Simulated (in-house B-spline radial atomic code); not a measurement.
System: Np⁸⁺ (Z = 93, 85 electrons), configuration [Xe] 4f14 5d10 5f1 6s2 6p4 (high spin). All numbers are computed, not measured: scalar-relativistic (spin-free one-electron X2C) wB97X, spin-polarised, spherical density, exact exchange averaged over the configuration, Fermi nucleus, basis-set limit (an in-house B-spline radial code). Radial functions and radii carry no picture-change correction.

Wanted: the number of electrons inside radius r (solid) and the radial density 4πr²ρ (dashed).

The count levels off at 85 electrons. Half of them lie within 0.308 bohr, 90 % within 1.05 bohr and 99 % within 1.98 bohr. The radial density has minima at 0.017, 0.073 and 0.21 bohr, where the count stands at 2.0, 10.9 and 30.3; these part the shells that the density resolves.

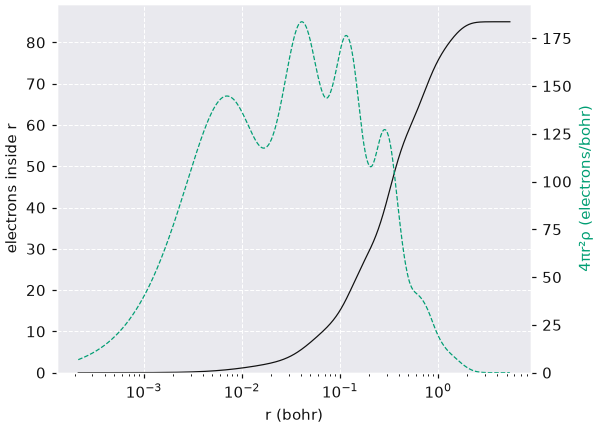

Time and hardware: the run behind this took 3.3 s on one thread (processor not recorded).
